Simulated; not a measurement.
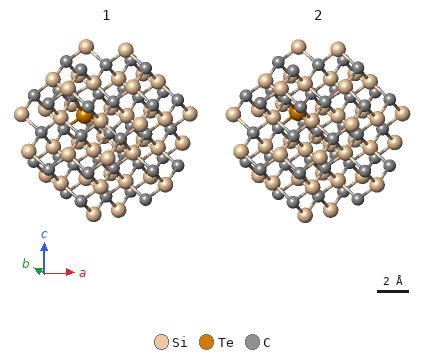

Two geometries of a defect cell of composition Si31TeC32 (cell charge −1), drawn at one scale. One is the start of a relaxation, the other its converged end. The picture is a ball-and-stick view of the atoms within 5.8 Å of the atom that moves most (axes of the cell of the calculation (origin shifted)), seen slightly off an axis.

Computed with DFT, PBEsol, PAW, plane waves. Set-up: plane-wave cutoff 420 eV; k-point mesh 1 × 1 × 1; mesh shifted by (0.25, 0.25, 0.25); collinear spin; atoms relaxed in a fixed cell; force threshold 0.03 eV/Å; at most 80 steps.

Q: Which of the two is the end point?

A: Structure 1 is the relaxed one. The energy falls by 2.907 eV per cell of the calculation in 7 geometry steps. The largest force component goes from 3.4 to 0.02 eV/Å. A C atom moves most: 0.32 Å along [2 −1 −1]. By element the largest moves are C 0.32 Å, Te 0.26 Å, Si 0.11 Å. The cell stays as it was. Some distances before and after: C–Te 1.900 → 2.157 Å, C–Te 1.877 → 2.104 Å, C–Te 1.899 → 2.108 Å, C–Si 1.952 → 1.843 Å. Among the angles between lasting bonds that change: Si–C–Te 111.5° → 93.7°, Si–C–Te 109.5° → 93.9°, C–Si–C 111.5° → 101.5°. The program noted that the starting moments weren't kept.

Limits of the set-up: the cell is charged, on a uniform background, and energies carry no finite-size correction.

Timing: the PBEsol relaxation behind this (64 atoms in its input) needed 5 s of wall time on one NVIDIA GB200 GPU, with 8 threads of Arm Neoverse V2. The command was `dft run in.yaml --threads 8 --pin off --max-ram 118750MiB --runs-dir r --events-out ev --progress --plain --backend cuda --devices 0, --max-vram 170GiB`. The host was shared, and the program was a development build.
